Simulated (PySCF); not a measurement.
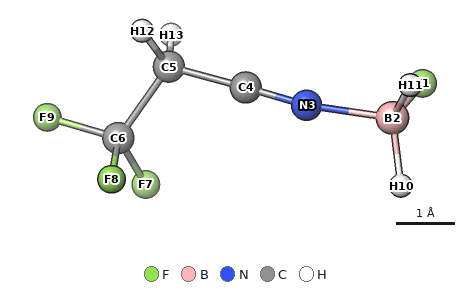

*The input geometry (ball-and-stick view, seen at a tilt; atoms are numbered from 1 in the order of the input).*

Bond lengths as drawn: B–F 1.39 Å, B–H 1.19 Å, B–N 1.51 Å, C–C 1.44 to 1.53 Å, C–F 1.33 to 1.34 Å, C–H 1.10 Å and C–N 1.15 Å.

# Excited-state calculation of C3H4BF4N

The run: excited-state calculation of C3H4BF4N. Method and program: TDDFT PBE0/def2-SVPD, vertical, gas phase, core orbitals frozen in the response (PySCF 2.14.0).

The geometry comes from this level: GFN2-xTB. It belongs to a series of runs on one base structure; here: PBE0/def2-SVPD; 6 states; aux def2-universal-jkfit.

## What the program printed
```
final grid: 123728 points
cycle   1  E = -594.4838437550  dE =  1.432e+00  |g| = 1.024e+00  |ddm| = 6.600e+00
cycle   2  E = -594.0011121245  dE =  4.827e-01  |g| = 1.905e+00  |ddm| = 3.092e+00
cycle   3  E = -594.6835289895  dE = -6.824e-01  |g| = 2.648e-01  |ddm| = 2.347e+00
cycle   4  E = -594.6944410510  dE = -1.091e-02  |g| = 1.411e-01  |ddm| = 4.188e-01
cycle   5  E = -594.6982819984  dE = -3.841e-03  |g| = 4.034e-02  |ddm| = 1.663e-01
cycle   6  E = -594.6985863772  dE = -3.044e-04  |g| = 7.123e-03  |ddm| = 4.321e-02
cycle   7  E = -594.6985946428  dE = -8.266e-06  |g| = 1.996e-03  |ddm| = 9.309e-03
cycle   8  E = -594.6985954053  dE = -7.624e-07  |g| = 3.578e-04  |ddm| = 2.682e-03
cycle   9  E = -594.6985954391  dE = -3.388e-08  |g| = 8.355e-05  |ddm| = 8.074e-04
cycle  10  E = -594.6985954407  dE = -1.578e-09  |g| = 3.600e-05  |ddm| = 1.682e-04
cycle  11  E = -594.6985954409  dE = -1.378e-10  |g| = 2.280e-05  |ddm| = 5.561e-05
converged SCF energy = -594.6985954409

Static polarisability (au): isotropic 65.617, principal 50.603 52.747 93.502

Singlet excitations
state   eV       nm        f      main configurations
  1   4.6440    267.0   0.00568   H->L 0.82, H->L+1 0.17
  2   5.3349    232.4   0.18966   H->L+1 0.80, H->L 0.17
  3   6.3718    194.6   0.00259   H-1->L 0.93
  4   6.4931    190.9   0.00192   H->L+2 0.96
  5   6.7104    184.8   0.01089   H-1->L+1 0.93
  6   7.4526    166.4   0.00855   H-2->L 0.43, H-2->L+1 0.26, H-3->L 0.18

Triplet excitations (Tamm-Dancoff, eV): 4.3516 4.5701 6.0733 6.2362 6.3185
```

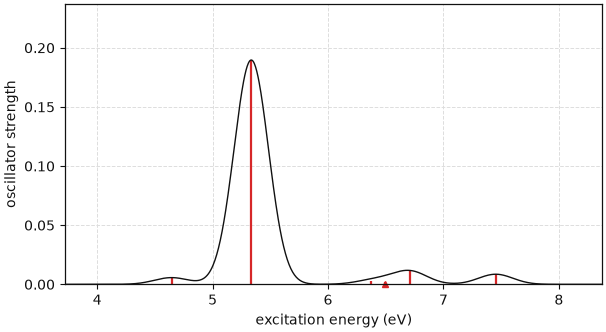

*Computed excitations as sticks (degenerate states added up, dark ones marked on the axis), with a Gaussian envelope of 0.35 eV full width at half maximum, scaled to the tallest.*

Of the 6 states the lowest lies at 4.64 eV (f = 0.006); the strongest line is at 5.33 eV, or 232 nm (f = 0.190).

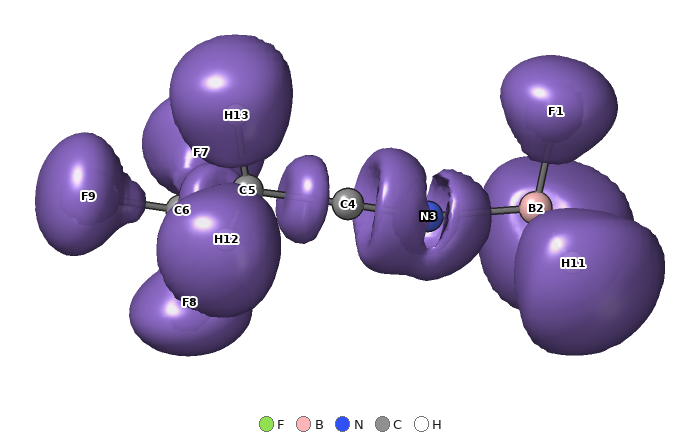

*Isosurface of the electron localisation function at 0.75 (purple), seen from the side. Only the valence region is drawn (cores and ρ < 0.01 e/Å³ removed).*

Values along some short contacts: C–N (1.15 Å): the ELF peaks at about 0.90 between the atoms (a multiple bond by its length, whose ELF region spreads away from the axis).

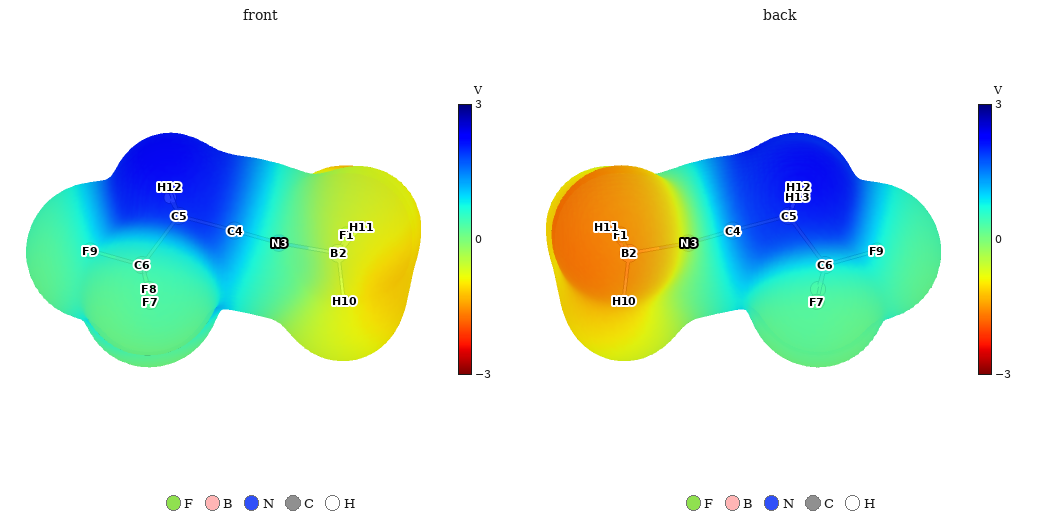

*The molecular electrostatic potential painted on the density surface at 0.001 e/bohr³, seen face on and from behind; the colour scale runs from red (negative) to blue (positive).*

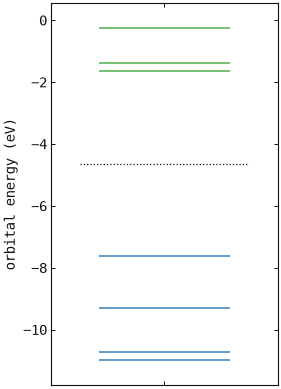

*Orbital energies near the frontier; the dotted line parts filled from empty levels, and levels within 0.02 eV of each other stand side by side.*

Highest filled −7.63 eV, lowest empty −1.65 eV, 5.98 eV apart.

This output came from the following input.

## The input
```
{"job": {"kind": "uv", "xc": "PBE0", "basis": "def2-SVPD", "nstates": 6, "ntriplets": 5, "tda": false, "scf": {"aux": "def2-universal-jkfit"}}, "charge": 0, "multiplicity": 1}
F      3.037349     1.268157    -0.014349
B      2.766283    -0.065145    -0.302644
N      1.272495    -0.184368    -0.080551
C      0.165680    -0.014771     0.171099
C     -1.227261     0.169740     0.466055
C     -2.101748    -0.115162    -0.761260
F     -1.806890     0.679904    -1.788580
F     -1.976576    -1.376578    -1.179669
F     -3.392650     0.076603    -0.468555
H      2.936073    -0.331540    -1.448765
H      3.257793    -0.811786     0.482774
H     -1.541188    -0.502400     1.271996
H     -1.393750     1.207832     0.773473
```

The first line tells a small driver script what to run in PySCF; the rest is the geometry in Å.

Command:
```bash
OMP_NUM_THREADS=1 python <driver script> task.json out
```

## Results in brief

| quantity | value |
| --- | --- |
| outcome | converged |
| total energy | −594.698595 hartree |
| HOMO | −7.63 eV |
| LUMO | −1.65 eV |
| dipole moment | 6.72 D |
| mean polarisability | 65.62 a.u. |
| lowest singlet excitation | 4.64 eV |
| hardware | 1 CPU thread, shared host |
| wall time | 53 s |
| peak memory | 0.84 GiB |

## Notes

Settings noted for this run: PBE0/def2-SVPD; 6 states; aux def2-universal-jkfit.

Hardware: one thread of Arm Neoverse V1. The machine was shared with other jobs.
